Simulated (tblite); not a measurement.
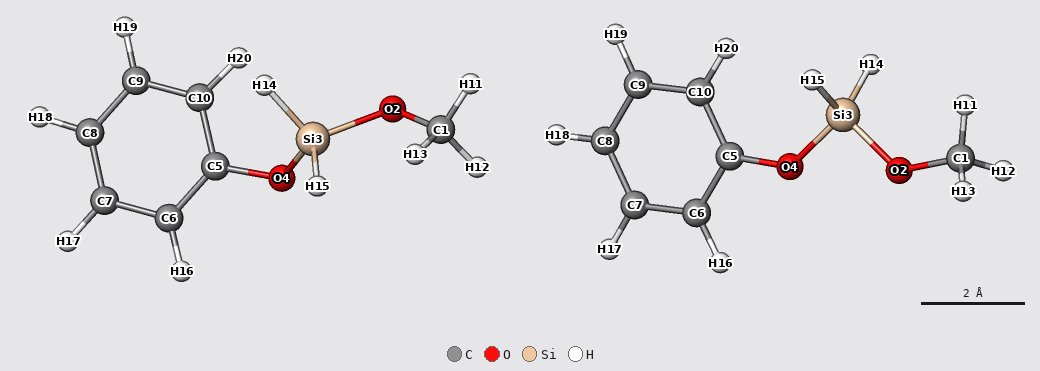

Two geometries of C$_{7}$H$_{10}$O$_{2}$Si, drawn at one scale. One is the start of a relaxation, the other its converged end. The picture is a ball-and-stick view, seen at a tilt.

These are results of GFN2-xTB geometry optimisation, gas phase in tblite 0.8.0, not measurements. 

Q: Which of the two is the end point?

A: The right one is the relaxed one. H14 moves most after the best rigid fit: 2.40 Å. By element the largest moves are H 2.40 Å, O 1.32 Å, Si 0.59 Å, C 0.59 Å. Near-neighbour distances that change, for instance: Si3–O4 1.756 → 1.614 Å, O2–Si3 1.697 → 1.610 Å, O4–C5 1.399 → 1.344 Å, C1–O2 1.423 → 1.390 Å. Among the angles between lasting bonds that change: C1–O2–Si3 111.9° → 127.4°, Si3–O4–C5 121.7° → 132.1°, O2–Si3–O4 107.8° → 98.1°. Groups turn about C1–O2 by about 135°, O4–C5 by about 55°, O2–Si3 by about 50°. Over 179 geometry steps the energy falls by 87.7 kJ/mol.

Timing: the GFN2-xTB geometry optimisation behind this (20 atoms in its input) took 1.2 s (wall time) on one thread of Intel Xeon 6975P-C, with a peak memory of 0.18 GiB. The host was shared, so the time is rough.
